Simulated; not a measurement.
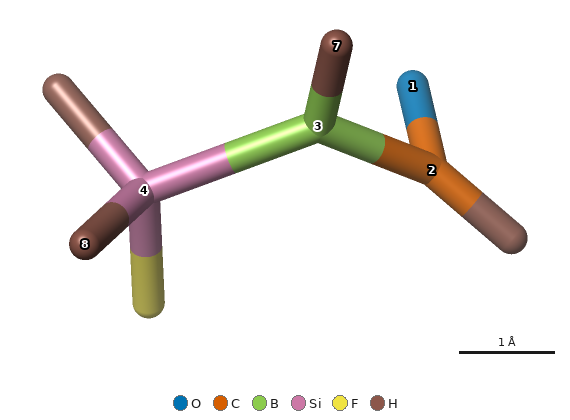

The structure as given in the input (stick view, seen at a tilt; atoms are numbered from 1 in the order of the input). Bond lengths as drawn: B–C 1.52 Å, B–H 1.20 Å, B–Si 2.00 Å, C–H 1.10 Å, C–O 1.23 Å, F–Si 1.61 Å and H–Si 1.49 Å.

## Run report: CH₄BFOSi (charge +1), geometry relaxation (part 1 of 2)

The run: geometry relaxation of CH₄BFOSi, charge +1, multiplicity 2. Method and program: r2SCAN/def2-SVP, UKS.

The geometry comes from this level: PBE0-D4/def2-TZVP. Figures and captions count atoms from 1; the log counts them from 0 in places.

Input file:
```yaml
crystal:
  periodic: [false, false, false]
  atoms:
    - {symbol: O, position_ang: [-0.789500, 0.780400, 1.703800]}
    - {symbol: C, position_ang: [-0.128300, 1.442100, 0.910400]}
    - {symbol: B, position_ang: [0.628100, 0.188700, 0.495800]}
    - {symbol: Si, position_ang: [-0.077200, -1.007600, -0.945000]}
    - {symbol: F, position_ang: [-1.360800, -0.349200, -1.659700]}
    - {symbol: H, position_ang: [-0.262400, 2.525000, 0.778500]}
    - {symbol: H, position_ang: [1.608700, -0.084900, 1.121700]}
    - {symbol: H, position_ang: [0.964000, -1.202600, -1.991900]}
    - {symbol: H, position_ang: [-0.494200, -2.338100, -0.430900]}
basis:
  gaussian: {orbitals: def2-SVP}
total_charge: 1
magnetization: {spin_polarized: true, initial_magnetization: 1}
hamiltonian: {xc: {name: r2SCAN}}
relax: {}
```

Machine: 1 thread of Arm Neoverse V2, 24 GiB of memory available, shared host.

Command:
```bash
dft run in.yaml --threads 1 --pin off --max-ram 3480MiB --events-out events.jsonl --progress --plain --runs-dir runs
```

What the program printed:
```
The last accepted step is kept in runs//last_step.txt (removed where the run ends without a failure and the disk answers)
Functional definition: r2SCAN
  name "r2SCAN"
  parameter k0 = 0.174
  parameter k1 = 0.065
  parameter a1 = 4.9479
  exchange = r2scan_x(k0 = k0, k1 = k1, a1 = a1)
  correlation = r2scan_c
1031 factors; their error is unknown
mean field evaluation 1: about -14382.9789 eV, gradient 5.7e1 eV
mean field evaluation 2: about -14184.9228 eV, gradient 1.8e2 eV
mean field evaluation 4: about -14387.5266 eV, gradient 4.8e1 eV
mean field evaluation 8: about -14398.1518 eV, gradient 2.2e0 eV
mean field evaluation 16: about -14398.1302 eV, gradient 3.4e-2 eV
mean field evaluation 32: about -14398.1302 eV, gradient 6.7e-6 eV
mean field -14398.13022960 eV, -529.1215265346 hartree, gradient 6.7e-6 eV, S^2 0.767478; 4 other end points of the search recorded, 0 dependent functions left out
the calculation of the forces begins
reference -14398.13024019 eV, -529.1215269239 hartree; 23, 22 occupied and 71, 72 virtual orbitals, 1031 factors
relax step   1: F+E_penalty+E_count = -14398.13022960 eV  Δ(F+E_penalty+E_count) = +0.000e0 eV  max|allowed force component| = 2.455e0 eV/Å  Δτ_max = 0.0000 Å  (141 SCF iters, accepted)
these checks for a lower state are left out or cut short: starts, cluster_reference, orbital_swaps, neighbouring_geometries, increment
1031 factors; their error is unknown
mean field -14398.37225655 eV, -529.1304208609 hartree, gradient 2.5e-5 eV, S^2 0.766136; 0 other end points of the search recorded, 0 dependent functions left out
[... from here on the field's lines of each further geometry are left out, up to the last ...]
relax step   2: F+E_penalty+E_count = -14398.37225655 eV  Δ(F+E_penalty+E_count) = -2.420e-1 eV  max|allowed force component| = 4.100e0 eV/Å  Δτ_max = 0.1949 Å  (48 SCF iters, accepted)
relax step   3: F+E_penalty+E_count = -14398.64393812 eV  Δ(F+E_penalty+E_count) = -2.717e-1 eV  max|allowed force component| = 1.868e0 eV/Å  Δτ_max = 0.1906 Å  (43 SCF iters, accepted)
relax step   4: F+E_penalty+E_count = -14398.72894717 eV  Δ(F+E_penalty+E_count) = -8.501e-2 eV  max|allowed force component| = 1.233e0 eV/Å  Δτ_max = 0.1759 Å  (42 SCF iters, accepted)
relax step   5: F+E_penalty+E_count = -14398.77661503 eV  Δ(F+E_penalty+E_count) = -4.767e-2 eV  max|allowed force component| = 7.659e-1 eV/Å  Δτ_max = 0.0863 Å  (41 SCF iters, accepted)
relax step   6: F+E_penalty+E_count = -14398.80718965 eV  Δ(F+E_penalty+E_count) = -3.057e-2 eV  max|allowed force component| = 5.362e-1 eV/Å  Δτ_max = 0.1747 Å  (43 SCF iters, accepted)
relax step   7: F+E_penalty+E_count = -14398.81655531 eV  Δ(F+E_penalty+E_count) = -9.366e-3 eV  max|allowed force component| = 1.944e-1 eV/Å  Δτ_max = 0.0592 Å  (41 SCF iters, accepted)
relax step   8: F+E_penalty+E_count = -14398.82309211 eV  Δ(F+E_penalty+E_count) = -6.537e-3 eV  max|allowed force component| = 1.631e-1 eV/Å  Δτ_max = 0.0707 Å  (42 SCF iters, accepted)
relax step   9: F+E_penalty+E_count = -14398.82447860 eV  Δ(F+E_penalty+E_count) = -1.386e-3 eV  max|allowed force component| = 2.640e-1 eV/Å  Δτ_max = 0.1160 Å  (41 SCF iters, accepted)
relax step  10: F+E_penalty+E_count = -14398.83306880 eV  Δ(F+E_penalty+E_count) = -8.590e-3 eV  max|allowed force component| = 2.214e-1 eV/Å  Δτ_max = 0.0194 Å  (41 SCF iters, accepted)
relax step  11: F+E_penalty+E_count = -14398.85402564 eV  Δ(F+E_penalty+E_count) = -2.096e-2 eV  max|allowed force component| = 2.667e-1 eV/Å  Δτ_max = 0.1153 Å  (44 SCF iters, accepted)
relax step  12: F+E_penalty+E_count = -14398.86913410 eV  Δ(F+E_penalty+E_count) = -1.511e-2 eV  max|allowed force component| = 3.911e-1 eV/Å  Δτ_max = 0.1654 Å  (45 SCF iters, accepted)
relax step  13: F+E_penalty+E_count = -14398.80359493 eV  Δ(F+E_penalty+E_count) = +6.554e-2 eV  max|allowed force component| = 2.326e0 eV/Å  Δτ_max = 0.1957 Å  (47 SCF iters, rejected (line search))
relax step  14: F+E_penalty+E_count = -14398.89059921 eV  Δ(F+E_penalty+E_count) = -2.147e-2 eV  max|allowed force component| = 2.946e-1 eV/Å  Δτ_max = 0.0969 Å  (46 SCF iters, accepted)
relax step  15: F+E_penalty+E_count = -14398.89401951 eV  Δ(F+E_penalty+E_count) = -3.420e-3 eV  max|allowed force component| = 6.758e-1 eV/Å  Δτ_max = 0.0956 Å  (42 SCF iters, accepted)
relax step  16: F+E_penalty+E_count = -14398.90024358 eV  Δ(F+E_penalty+E_count) = -6.224e-3 eV  max|allowed force component| = 2.255e-1 eV/Å  Δτ_max = 0.0403 Å  (43 SCF iters, accepted)
relax step  17: F+E_penalty+E_count = -14398.90435591 eV  Δ(F+E_penalty+E_count) = -4.112e-3 eV  max|allowed force component| = 1.585e-1 eV/Å  Δτ_max = 0.0594 Å  (40 SCF iters, accepted)
relax step  18: F+E_penalty+E_count = -14398.89983616 eV  Δ(F+E_penalty+E_count) = +4.520e-3 eV  max|allowed force component| = 6.329e-1 eV/Å  Δτ_max = 0.1442 Å  (42 SCF iters, rejected (line search))
relax step  19: F+E_penalty+E_count = -14398.90729182 eV  Δ(F+E_penalty+E_count) = -2.936e-3 eV  max|allowed force component| = 1.960e-1 eV/Å  Δτ_max = 0.0706 Å  (41 SCF iters, accepted)
relax step  20: F+E_penalty+E_count = -14398.90450516 eV  Δ(F+E_penalty+E_count) = +2.787e-3 eV  max|allowed force component| = 2.269e-1 eV/Å  Δτ_max = 0.1000 Å  (42 SCF iters, rejected (line search))
relax step  21: F+E_penalty+E_count = -14398.90950192 eV  Δ(F+E_penalty+E_count) = -2.210e-3 eV  max|allowed force component| = 8.999e-2 eV/Å  Δτ_max = 0.0481 Å  (42 SCF iters, accepted)
relax step  22: F+E_penalty+E_count = -14398.91061008 eV  Δ(F+E_penalty+E_count) = -1.108e-3 eV  max|allowed force component| = 2.777e-2 eV/Å  Δτ_max = 0.0500 Å  (41 SCF iters, accepted)
relax step  23: F+E_penalty+E_count = -14398.91096142 eV  Δ(F+E_penalty+E_count) = -3.513e-4 eV  max|allowed force component| = 2.502e-2 eV/Å  Δτ_max = 0.0363 Å  (40 SCF iters, accepted)
relax step  24: F+E_penalty+E_count = -14398.91105349 eV  Δ(F+E_penalty+E_count) = -9.208e-5 eV  max|allowed force component| = 5.915e-2 eV/Å  Δτ_max = 0.0125 Å  (41 SCF iters, accepted)
relax step  25: F+E_penalty+E_count = -14398.91115281 eV  Δ(F+E_penalty+E_count) = -9.932e-5 eV  max|allowed force component| = 1.638e-2 eV/Å  Δτ_max = 0.0185 Å  (43 SCF iters, accepted)
relax step  26: F+E_penalty+E_count = -14398.91124277 eV  Δ(F+E_penalty+E_count) = -8.995e-5 eV  max|allowed force component| = 2.008e-2 eV/Å  Δτ_max = 0.0068 Å  (34 SCF iters, accepted)
relax step  27: F+E_penalty+E_count = -14398.91129561 eV  Δ(F+E_penalty+E_count) = -5.284e-5 eV  max|allowed force component| = 2.804e-2 eV/Å  Δτ_max = 0.0246 Å  (42 SCF iters, accepted)
relax step  28: F+E_penalty+E_count = -14398.91116381 eV  Δ(F+E_penalty+E_count) = +1.318e-4 eV  max|allowed force component| = 7.262e-2 eV/Å  Δτ_max = 0.0152 Å  (41 SCF iters, rejected (line search))
the calculation of the forces begins
reference -14398.91139518 eV, -529.1502338402 hartree; 23, 22 occupied and 71, 72 virtual orbitals, 1031 factors
relax step  29: F+E_penalty+E_count = -14398.91138451 eV  Δ(F+E_penalty+E_count) = -8.890e-5 eV  max|allowed force component| = 8.186e-3 eV/Å  Δτ_max = 0.0041 Å  (45 SCF iters, accepted)
1031 factors; their error is unknown
mean field evaluation 256: about -14393.8214 eV, gradient 3.1e1 eV
```

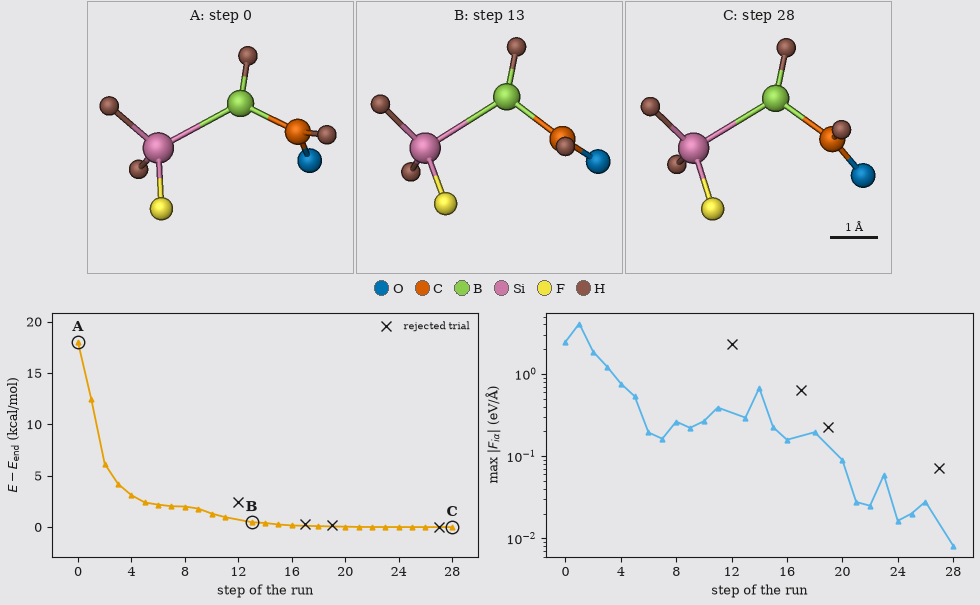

Frames of the relaxation (ball-and-stick view, seen at a tilt) above the curves, on which the letters mark them (the first geometry is step 0 here and step 1 in the log).

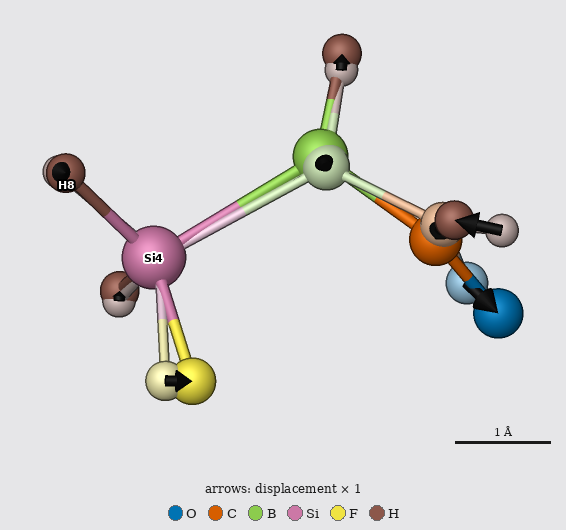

Start (faint) and end (solid) with the displacements as black arrows, at true length (ball-and-stick view, seen at a tilt). The two geometries are laid on each other by the best rigid fit. The largest move after the best rigid fit is that of H6, 0.51 Å. By element the largest moves are H 0.51 Å, O 0.50 Å, F 0.29 Å, C 0.28 Å, B 0.20 Å, Si 0.07 Å. Distances before and after: C2–B3 1.522 → 1.615 Å, B3–Si4 2.001 → 2.067 Å, O1–C2 1.227 → 1.192 Å, C2–H6 1.099 → 1.132 Å. Among the angles that change: O1–C2–B3 90.0° → 124.9°, B3–C2–H6 147.1° → 113.7°, C2–B3–Si4 120.9° → 108.5°. Over 28 geometry steps the energy falls by 18.0 kcal/mol. Largest force component: 2.5 eV/Å at the start, 0.0082 eV/Å at the end. The line search rejected the trial steps at points 12, 17, 19, 27 (counted from 0) and went back. (Atoms are counted from 1 in the order of the input.)

```
mean field -14398.91138451 eV, -529.1502334479 hartree, gradient 1.9e-5 eV, S^2 0.757640; 3 other end points of the search recorded, 0 dependent functions left out
the calculation of the forces begins
reference -14398.91139518 eV, -529.1502338402 hartree; 23, 22 occupied and 71, 72 virtual orbitals, 1031 factors
Total energy: -14398.91139518 eV, -529.1502338402 hartree
Atom 0 at    -1.091820     1.140232     1.807880 Å, force    -0.003094    -0.002661     0.003476 eV/Å
Atom 1 at    -0.232580     1.221157     0.986283 Å, force    -0.003699     0.005733    -0.000475 eV/Å
Atom 2 at     0.751569     0.015319     0.556439 Å, force     0.005962    -0.004657    -0.001931 eV/Å
Atom 3 at    -0.111682    -1.008151    -1.018660 Å, force     0.003130    -0.008186    -0.000677 eV/Å
Atom 4 at    -1.429822    -0.156234    -1.399019 Å, force    -0.004060     0.004209     0.000386 eV/Å
Atom 5 at    -0.027822     2.191136     0.439843 Å, force     0.003958    -0.001422    -0.002355 eV/Å
Atom 6 at     1.793504    -0.132744     1.133412 Å, force    -0.003497     0.001231    -0.001098 eV/Å
Atom 7 at     0.888889    -0.995314    -2.114967 Å, force     0.000405     0.002662     0.001378 eV/Å
Atom 8 at    -0.451836    -2.321601    -0.408511 Å, force     0.000894     0.003092     0.001297 eV/Å
Dipole moment:     0.823295     0.213566     0.283606 e Å
```

Trajectory as extended XYZ (Å, eV, eV/Å), 29 frames, from step=1 to step=29:
```
9
Properties=species:S:1:pos:R:3:forces:R:3 step=1 energy=-14398.13023
O    -0.7895    0.7804    1.7038    0.7145   0.9100   0.0774
C    -0.1283    1.4421    0.9104   -2.4552  -0.3661   0.8553
B     0.6281    0.1887    0.4958    1.4944  -0.4530   0.3780
Si   -0.0772   -1.0076   -0.9450    0.0231  -0.5178  -2.2893
F    -1.3608   -0.3492   -1.6597   -0.2025   0.2463   0.2351
H    -0.2624    2.5250    0.7785    0.2660   0.5382  -0.3874
H     1.6087   -0.0849    1.1217    0.0601  -0.5474   0.0756
H     0.9640   -1.2026   -1.9919    0.1930   0.2509   0.2348
H    -0.4942   -2.3381   -0.4309   -0.0934  -0.0612   0.8205
9
Properties=species:S:1:pos:R:3:forces:R:3 step=2 energy=-14398.37226
O    -0.6903    0.8357    1.8622    0.9527   1.2941  -3.0981
C    -0.2570    1.3932    0.8091   -0.4558  -1.0093   4.0999
B     0.6217    0.1341    0.5168    0.0581   0.3795   0.3396
Si   -0.0500   -1.0109   -1.0496   -0.7246  -0.7015  -0.6334
F    -1.3758   -0.3078   -1.6504    0.3014   0.0260   0.1134
H    -0.2798    2.5048    0.6979   -0.4065  -0.2460  -0.7893
H     1.5795   -0.1853    1.1678    0.0035  -0.2374  -0.1389
H     1.0293   -1.1426   -2.0576    0.0444   0.1131   0.0896
H    -0.4891   -2.2675   -0.3134    0.2268   0.3815   0.0171
9
Properties=species:S:1:pos:R:3:forces:R:3 step=3 energy=-14398.64394
O    -0.6697    0.8547    1.8876    0.8088   0.7533  -1.6306
C    -0.2015    1.3795    0.8657   -1.1844   0.2631   1.8679
B     0.6500    0.1121    0.5428    0.4004   0.2435   0.1662
Si   -0.0589   -1.0085   -1.0659   -0.4988  -0.1900  -0.2349
F    -1.3593   -0.2461   -1.6459    0.2552  -0.0563   0.0786
H    -0.4122    2.4656    0.5666    0.1821  -1.0415  -0.1613
H     1.6016   -0.2660    1.1729   -0.1047  -0.2100  -0.0835
H     1.0352   -1.1157   -2.0607   -0.0074   0.0217   0.0779
H    -0.4968   -2.2217   -0.2804    0.1490   0.2163  -0.0803
9
Properties=species:S:1:pos:R:3:forces:R:3 step=4 energy=-14398.72895
O    -0.6058    0.8791    1.9211    0.2120   0.1656  -0.3345
C    -0.1942    1.3581    0.8804   -0.9467   1.1519   0.1688
B     0.6865    0.1104    0.5583    0.4253  -0.0210   0.0725
Si   -0.0677   -0.9900   -1.0664   -0.2682   0.0285  -0.0873
F    -1.3391   -0.1816   -1.6419    0.1751  -0.0503   0.0728
H    -0.5236    2.3865    0.4557    0.4597  -1.2332   0.2417
H     1.6058   -0.3288    1.1977   -0.0975  -0.0773  -0.1152
H     1.0336   -1.1006   -2.0501    0.0036  -0.0026   0.0385
H    -0.5070   -2.1792   -0.2721    0.0368   0.0384  -0.0571
9
Properties=species:S:1:pos:R:3:forces:R:3 step=5 energy=-14398.77662
O    -0.5822    0.8950    1.9316   -0.0232  -0.0397   0.1635
C    -0.2058    1.3484    0.8754   -0.4551   0.7659  -0.2003
B     0.7065    0.1126    0.5654    0.2741  -0.0217   0.0121
Si   -0.0723   -0.9806   -1.0604   -0.1661   0.0475  -0.0115
F    -1.3238   -0.1393   -1.6283    0.1101  -0.0338   0.0467
H    -0.5632    2.3239    0.4112    0.3004  -0.6988   0.1131
H     1.6178   -0.3437    1.2005   -0.0557  -0.0219  -0.0770
H     1.0344   -1.0947   -2.0365    0.0086  -0.0071   0.0105
H    -0.5231   -2.1679   -0.2764    0.0068   0.0097  -0.0572
9
Properties=species:S:1:pos:R:3:forces:R:3 step=6 energy=-14398.80719
O    -0.5502    0.9195    1.9645    0.1519   0.3096  -0.5362
C    -0.2183    1.3301    0.8660   -0.2146  -0.3395   0.4556
B     0.7448    0.1128    0.5845   -0.0200   0.0827  -0.0131
Si   -0.0820   -0.9622   -1.0456   -0.0368   0.0826   0.0755
F    -1.2931   -0.0531   -1.5966    0.0617  -0.0404   0.0307
H    -0.6380    2.2028    0.3100    0.0857  -0.1163   0.0788
H     1.6543   -0.3591    1.2049    0.0011   0.0331  -0.0132
H     1.0350   -1.0828   -2.0083    0.0055  -0.0037  -0.0277
H    -0.5640   -2.1543   -0.2967   -0.0345  -0.0082  -0.0505
9
Properties=species:S:1:pos:R:3:forces:R:3 step=7 energy=-14398.81655
O    -0.5356    0.9463    1.9923   -0.0409   0.1256  -0.0854
C    -0.2311    1.3061    0.8765   -0.0995   0.0093   0.0924
B     0.7485    0.1080    0.6032    0.1394  -0.1038  -0.1944
Si   -0.0856   -0.9538   -1.0348   -0.0269  -0.0742   0.0120
F    -1.2744   -0.0325   -1.6117    0.0478   0.0344   0.0685
H    -0.6562    2.1523    0.2870    0.0191  -0.0681   0.0745
H     1.6973   -0.3192    1.1967   -0.0473   0.0213   0.0111
H     1.0350   -1.0965   -1.9945    0.0119   0.0359   0.0273
H    -0.6093   -2.1569   -0.3322   -0.0036   0.0195  -0.0060
9
Properties=species:S:1:pos:R:3:forces:R:3 step=8 energy=-14398.82309
O    -0.5278    0.9599    1.9946   -0.1117   0.0967  -0.0707
C    -0.2478    1.2809    0.8627    0.1127   0.0396   0.1624
B     0.7640    0.1030    0.5974    0.0938  -0.1631  -0.1426
Si   -0.0895   -0.9602   -1.0240    0.0011  -0.0136   0.0589
F    -1.2487    0.0185   -1.5699   -0.0046  -0.0072   0.0018
H    -0.6784    2.1056    0.2522   -0.0662  -0.0293   0.0203
H     1.7194   -0.3039    1.1932   -0.0227   0.0486   0.0151
H     1.0416   -1.0852   -1.9749   -0.0172  -0.0058  -0.0002
H    -0.6443   -2.1649   -0.3486    0.0147   0.0341  -0.0450
```

The run behind this (9 atoms in its input) took 5.2 min of wall time on one thread of Arm Neoverse V2. The machine was shared with other jobs. The program was a development build.
